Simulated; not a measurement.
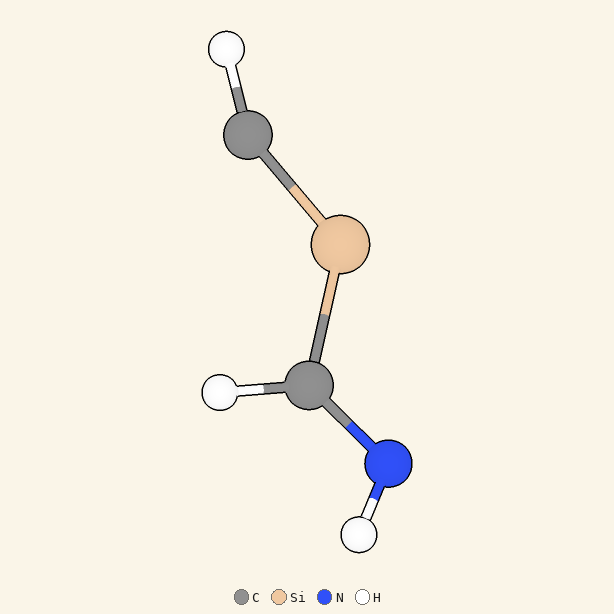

The computed structure is the end point of a PBE0-D4/def2-TZVP optimisation. No frequency run is at hand to confirm it as a minimum. Method: RKS B3LYP-D4/def2-TZVPP.

What does the calculation give?

The species is C₂H₃NSi.
- dispersion correction: −22.0 kJ/mol

Timing: a run of the B3LYP-D4/def2-TZVPP calculation behind this (7 atoms in its input) took 4.2 s of wall time on 2 threads of Intel Xeon Platinum 8175M. The host was shared with other jobs. The program was a development build.
